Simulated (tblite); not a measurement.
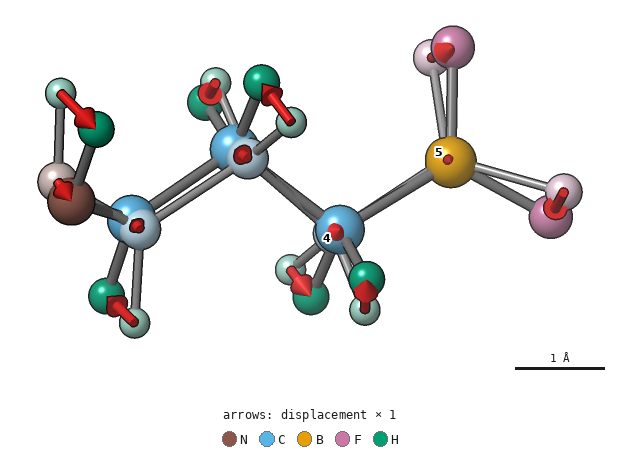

This is a relaxation of C₃H₆BF₂N. The starting structure is drawn faded, the final one solid; red arrows show the displacements, at their true length. The two geometries are superimposed by the best rigid fit.

A ball-and-stick model, seen at a tilt.

All numbers below come from GFN2-xTB geometry optimisation, gas phase (tblite). 

What happened in the run?

The largest moves after the best rigid fit, 0.74 Å, are those of F and H atoms. Largest moves by element: H 0.74 Å, F 0.74 Å, N 0.34 Å, C 0.30 Å, B 0.08 Å. Among the contacts that change: B–F 1.451 → 1.317 Å, C–H 1.126 → 1.094 Å, C–C 1.517 → 1.536 Å, H–N 1.039 → 1.020 Å. Bond angles that change, for instance: N–C–C 121.2° → 128.5°, C–N–H 121.7° → 115.0°, F–B–F 119.8° → 113.9°. Groups turn about B–C by about 55°, C–C by about 50°. Over 150 geometry steps the energy falls by 74.8 kJ/mol. Cost: 0.51 s on 1 thread of Arm Neoverse V2, with other jobs on the host.
